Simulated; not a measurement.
# States layer by layer in Hf₂CCl₂ MXene under honeycomb MgO

The density of states of Hf₂CCl₂ MXene under honeycomb MgO, projected onto the atoms of each layer (PBE-D3(BJ), 18 × 18 k-points in the plane). Symbols along the top name the layers, the dashed line is the Fermi level. The brightest or darkest 1 % of values share one colour.

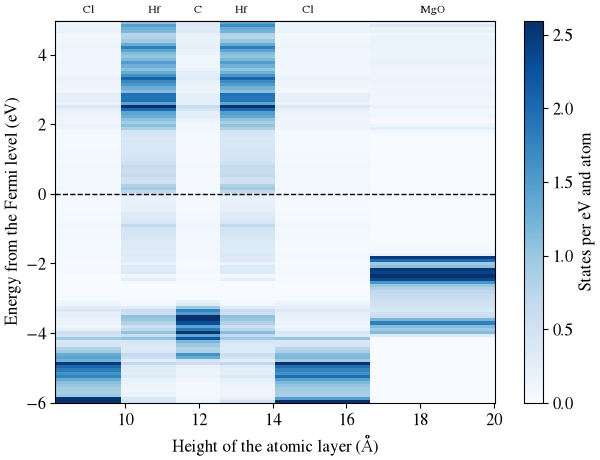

Within 1 eV of the Fermi level the Hf layers at 10.8 and 13.2 Å have the most states, 0.48 per eV and atom, and the MgO layer at 18.3 Å the fewest, 0.00. Spin–orbit coupling is left out. Both sheets share one cell in the plane, so at least one of them is strained.

Values given without a source come from calculations.

The run (SCF, bands and DOS, PBE-D3(BJ), Hf2MgCCl2O, 7 atoms, k-mesh 18×18×1, cutoff 420 eV) took 58 s on 2 threads of Intel Xeon Platinum 8375C at 2.90GHz (Ice Lake), shared host.
